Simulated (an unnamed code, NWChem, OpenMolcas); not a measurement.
Errors in the atomisation enthalpy at 298 K

6 molecules of light elements (H to F); the atomisation enthalpy at 298 K in kJ/mol, computed less measured. Shapes, held fixed at every level: PBE0-D4/def2-TZVP. Flexible molecules stand in one conformer, not always the lowest. Thermal terms are harmonic and unscaled (B3LYP/6-31G*, PBE/def2-SVP, PBE0-D4/def2-TZVP); the spin-orbit lowering of the free atoms is taken from their spectra. Programs: unnamed code, NWChem 7.3.0, OpenMolcas 26.06. A level may come from different programs for different species; with the same settings they agree closely. Measured values: Active Thermochemical Tables, CRC Handbook of Chemistry and Physics.

Levels: A = HF/STO-3G; B = SVWN5/6-31G* (spherical functions); C = wB97X/6-31G* (spherical functions); D = MP2/6-31G* (spherical functions).

| molecule | from tabulated heats | A | B | C | D |
| --- | --- | --- | --- | --- | --- |
| H2O (water) | 927 | -382 | +84 | -66 | -137 |
| C4H6 (1,3-butadiene) | 4065 | -494 | +589 | -15 | -293 |
| C3H6O2 (methyl acetate) | 4370 | -927 | +756 | +4 | -299 |
| C4H8 (1-butene) | 4612 | -343 | +641 | -2 | -365 |
| C4H8 (SMILES C1CCC1) | 4584 | -232 | +679 | +25 | -348 |
| C4H8O (butyraldehyde) | 5066 | -651 | +786 | +13 | -366 |

Q: Sum up the errors.

A: 
| level | kind | mean error | mean absolute error | worst case |
| --- | --- | --- | --- | --- |
| HF/STO-3G | Hartree–Fock | -504.8 | 504.8 | C3H6O2 |
| SVWN5/6-31G* (spherical functions) | LDA | +589.2 | 589.2 | C4H8O |
| wB97X/6-31G* (spherical functions) | range-separated hybrid | -6.8 | 20.8 | H2O |
| MP2/6-31G* (spherical functions) | perturbation theory | -301.3 | 301.3 | C4H8O |

On this set wB97X/6-31G* (spherical functions) has the smallest mean absolute error and SVWN5/6-31G* (spherical functions) the largest. HF/STO-3G is too low in 6 of 6; SVWN5/6-31G* (spherical functions) is too high in 6 of 6; MP2/6-31G* (spherical functions) is too low in 6 of 6. For MP2/6-31G* (spherical functions) the error grows with the size of the molecule. Hartree–Fock lacks correlation and underbinds. Rows in very small basis sets show the basis more than the method. Correlated wave functions converge slowly with the basis. The set is small.

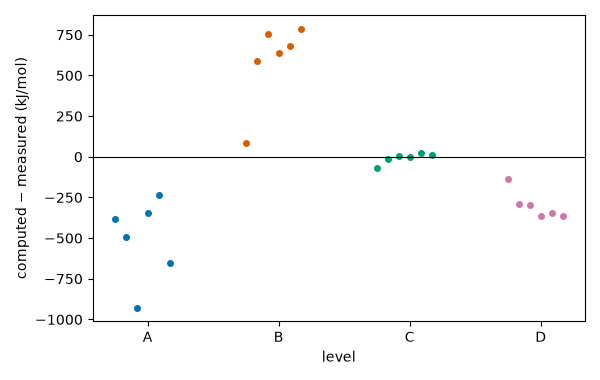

Errors of each level, one point a molecule.

Time and hardware: PBE0-D4/def2-TZVP vibrational analysis in the unnamed code (4 runs, 3 to 12 atoms), 0.8 s to 2.2 min each on 2 to 4 threads. Each time covers all that its run computed. Some hosts were shared with other jobs. The unnamed code was a development build.
